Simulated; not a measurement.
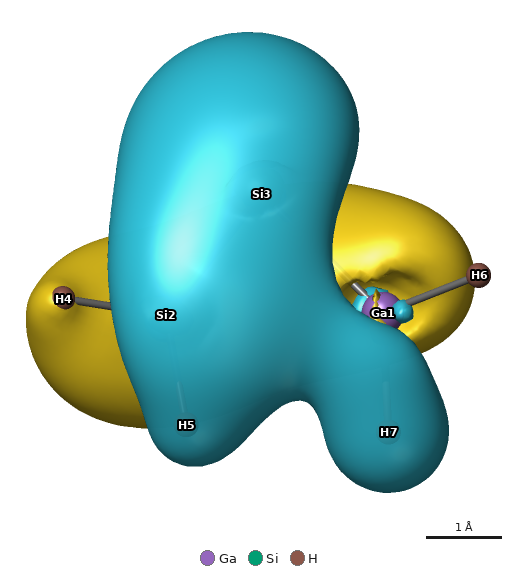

Figure 1: GaH4Si2 (SMILES [SiH2]=[Si-][GaH2]) (charge −1). The HOMO at ±0.06 Å⁻³ᐟ² (yellow and cyan are the two phases), seen across its widest extent.

Geometry: r2SCAN-D4/def2-SVPD.

The calculation used isolated molecule in a Gaussian basis; Kohn-Sham density functional theory, functional PBE0.

The calculation's input:

```
crystal:
  periodic: [false, false, false]
  atoms:
    - {symbol: Ga, position_ang: [0.072579, -0.955665, 2.070263]}
    - {symbol: Si, position_ang: [-1.350514, 1.070493, 0.565318]}
    - {symbol: Si, position_ang: [0.647184, 0.246988, 0.108925]}
    - {symbol: H, position_ang: [-1.797678, 2.473757, 0.187029]}
    - {symbol: H, position_ang: [-2.483260, 0.578923, 1.444473]}
    - {symbol: H, position_ang: [1.170416, -1.109164, 3.237426]}
    - {symbol: H, position_ang: [-1.286859, -1.654528, 2.536445]}
basis:
  gaussian:
    orbitals: def2-TZVPD
total_charge: -1
hamiltonian:
  xc: {name: PBE0}
output: {forces: true, orbitals: {seedname: orbitals}}
```

Launched as:

```sh
dft run input.yaml --threads 2 --pin off --max-ram 4350MiB --events-out events.jsonl --progress --plain --runs-dir runs
```

Describe this orbital and give its energy.

It lies mainly on Si3 (about 45 %), Si2 (about 35 %) and Ga1 (about 15 %); π-bonding across Si3–Si2. Its energy is −1.09 eV.

The run behind this (7 atoms in its input) needed 5.7 s on 2 threads of Intel Xeon Platinum 8259CL (Skylake/Cascade Lake). The host was shared, and the program was a development build.
